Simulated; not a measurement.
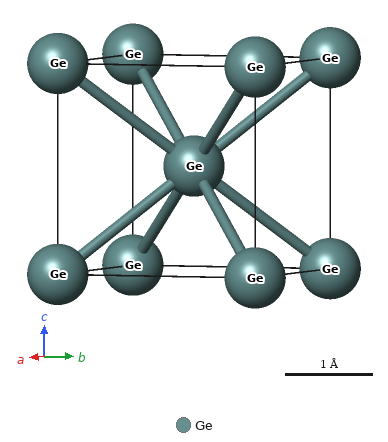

**Figure 1.** The structure as given in the input (ball-and-stick view of the cell 2 times as large as that of the calculation, set on its symmetry axes, seen at an oblique angle). An atom can appear more than once, as a periodic image. Near neighbours in the periodic cell (some may lie outside the picture): Ge has 8 Ge at 2.10 Å.

**Single-point calculation, with input and output: Ge**

- system: Ge (1 atom in the cell)
- method: DFT, LDA, all-electron LAPW

Input file
```yaml
crystal:
  lattice:
    - [-1.2142874121, 1.2142874121, 1.2142874121]
    - [1.2142874121, -1.2142874121, 1.2142874121]
    - [1.2142874121, 1.2142874121, -1.2142874121]
  atoms:
    - { symbol: Ge, position: [0.0, 0.0, 0.0] }
  symmetry: { detect: false }
kpoints:
  mp_grid: { grid: [18, 18, 18] }
  band_path:
    path:
      - [0.0, 0.0, 0.0]
      - [0.5, -0.5, 0.5]
      - [0.0, 0.0, 0.5]
      - [0.0, 0.0, 0.0]
      - [0.25, 0.25, 0.25]
      - [0.5, -0.5, 0.5]
      - [0.25, 0.25, 0.25]
      - [0.0, 0.0, 0.5]
    npoints: 8
scf:
  occupations: { method: fermi_dirac, width: 0.1 }
  convergence: { dr2_threshold: 1.0e-05 }
  algorithm: direct_min
hamiltonian:
  xc: lda
  pseudopotentials: { kind: all_electron, lapw: { basis_error: 0.001 } }
output:
  forces: true
  stress: true
  eigenvalues: true
  populations: true
```

Run on 1 thread of Arm Neoverse V1, 24 GiB of memory available, shared host.

Command:
```bash
dft run input.yaml --threads 1 --pin off --max-ram 2048MiB --backend cpu --events-out ev --progress --plain --runs-dir out
```

The program's output
```
Warning: scf.convergence.dr2_threshold = 1e-5 eV is looser than this run's default, which is 1e-7 eV or tighter. The error in the forces grows as the threshold's square root, so leave the key out unless less accurate forces are enough
Warning: output.stress: scf.convergence.dr2_threshold = 1e-5 eV is looser than the 1e-7 eV advised for a printed stress on datasets or a basis made for the crystal, by an estimate of what a threshold leaves in their stress. Set scf.convergence.dr2_threshold to 1e-7 eV or tighter
Ge: projections on atomic orbitals take those of the free atom 1s2 2s2 2p6 3s2 3p6 3d10 4s2 4p2, of charge +0.00 (hamiltonian.pseudopotentials.projection_atoms)
LAPW: plane waves up to 11.000 Å⁻¹, error target 1.0e-3 eV per atom; small_component_spin mean_spin; Ge in spheres of 1.052 Å, 22 of its electrons in bands, Dirac shells [] (how accurate: hamiltonian.pseudopotentials.lapw.basis_error, Limitations)
Engine: dft, aarch64-unknown-linux-gnu
Pseudopotentials: kind: all_electron
Pseudopotential: Ge, LAPW, valence charge 22, lapw/all_electron/scalar/gaussian/Ge, Koelling and Harmon's equation, gaussian nucleus
Functional definition: SPW92
  exchange = slater_x
  correlation = pw_c
Error: memory limit exceeded: the `scf loop` phase needs 5.12 GiB against the run's memory maximum of 2.00 GiB; largest carriers: free-energy minimisation 2.97 GiB, full-potential basis 0.92 GiB, full-potential states 0.63 GiB, unmodelled-tail allowance 0.28 GiB, wavefunctions 0.23 GiB; a smaller basis.ecutwfc or, where none is typed, a larger hamiltonian.pseudopotentials.lapw.basis_error lowers the `full-potential` rows, and so do fewer k-points and bands; wavefunction blocks cannot be spilled: direct minimisation (scf.algorithm: direct_min) keeps further sets of wavefunction blocks in memory
with nothing else changed it takes a maximum of at least 5.13 GiB, with nothing to spare, and 5.64 GiB leaves up to a tenth: --max-ram 5.64GiB where that set the maximum, else more of the term that did, and with no share typed, where 5.64 GiB is over 0.88 of the host's memory or its container's limit, a share of 0.88 or more that holds the maximum too (--max-ram-frac F), where one does; The budget is ten elevenths of this run's memory maximum, which was set by `override`, `--max-ram`. Only more of that lifts it, as far as the next of its terms, where there is one: `probe`, the memory found free on the host or within its container's limit (plus what this process already holds); `hard-limit-fraction`, `--max-ram-frac`'s share of the host's memory or its container's limit, at most the whole. Or run on fewer --threads (every phase holds memory for each worker), or reduce the deck (k-points, bands, cutoff, basis.xc_grid; a resume cannot: its deck is fixed); --dry-run prints the memory plan (there is none under scf.eigensolver.kind: dense, nor of a phonons: deck that is refused for the q-mesh of its integrals; under relax.cell it leaves out what runs after the relaxation; the manual's page Python interface lists what else it leaves out, under The engine at run.memory_plan())
```

Outcome

| quantity | value |
| --- | --- |
| outcome | refused by the program |
| space group (tolerance 0.01 Å) | Im-3m (229) |

What went wrong

Settings chosen away from the usual ones: crystal.symmetry = {"detect": false}, scf.convergence.dr2_threshold = 1e-05, scf.algorithm = "direct_min". The program refused the input: “memory limit exceeded: the `scf loop` phase needs 5.12 GiB against the run's memory maximum of 2.00 GiB; largest carriers: free-energy minimisation 2.97 GiB, full-potential basis 0.92 GiB, full-potential states 0.63 GiB, unmodelled-tail allowance 0.28 GiB, wavefunctions 0.23 GiB …”

Timing: the run behind this lasted 2.6 s of wall time on one thread of Arm Neoverse V1. The machine was shared with other jobs. The program was a development build.
